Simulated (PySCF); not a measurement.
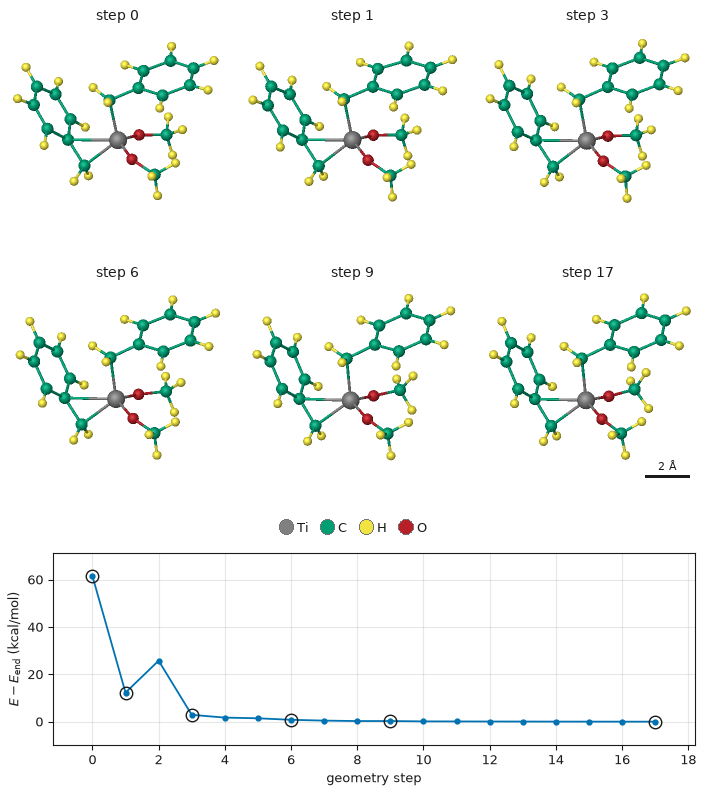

Frames of a relaxation of C₁₆H₂₀O₂Ti, marked on the history of the run. The picture is a ball-and-stick view, seen at a tilt.

The start comes from GFN2-xTB. Its atoms were then displaced at random by about 0.03 Å.

Computed with PBE0-D3(BJ)/def2-SVP geometry optimisation, gas phase (PySCF). 

> Describe the path.

The atom that moves furthest after the best rigid fit is an H atom (0.91 Å). By element the largest moves are H 0.91 Å, C 0.34 Å, Ti 0.26 Å, O 0.20 Å. Near-neighbour distances that change, for instance: C–Ti 3.470 → 3.756 Å, C–Ti 3.203 → 3.479 Å, O–Ti 1.597 → 1.758 Å, C–C 1.552 → 1.415 Å. Bond angles that change, for instance: Ti–O–C 139.2° → 153.9°, Ti–O–C 151.1° → 164.4°, Ti–C–C 95.3° → 104.9°. Among other motions, torsion angles change about O–Ti by about 30°. After 17 geometry steps the energy has fallen by 61.5 kcal/mol. From step 0 to 1: H atoms move most (0.18 Å), energy −49.2 kcal/mol. From step 1 to 3: an H atom moves most (0.22 Å), energy −9.38 kcal/mol. From step 3 to 6: an H atom moves most (0.22 Å), energy −2.10 kcal/mol. From step 6 to 9: an H atom moves most (0.40 Å), energy −0.53 kcal/mol. From step 9 to 17: an H atom moves most (0.23 Å), energy −0.26 kcal/mol.

```tsv
step	E − E(0), kcal/mol
0	0.00
1	-49.24
2	-35.75
3	-58.62
4	-59.79
5	-60.08
6	-60.72
7	-61.05
8	-61.24
9	-61.24
10	-61.38
11	-61.41
12	-61.44
13	-61.45
14	-61.48
15	-61.49
16	-61.50
17	-61.51
```

The PBE0-D3(BJ)/def2-SVP geometry optimisation behind this (39 atoms in its input) took 23 min on 2 threads of Intel Xeon 6975P-C, with a peak memory of 4.2 GiB. The host was shared with other jobs, which can slow a run.
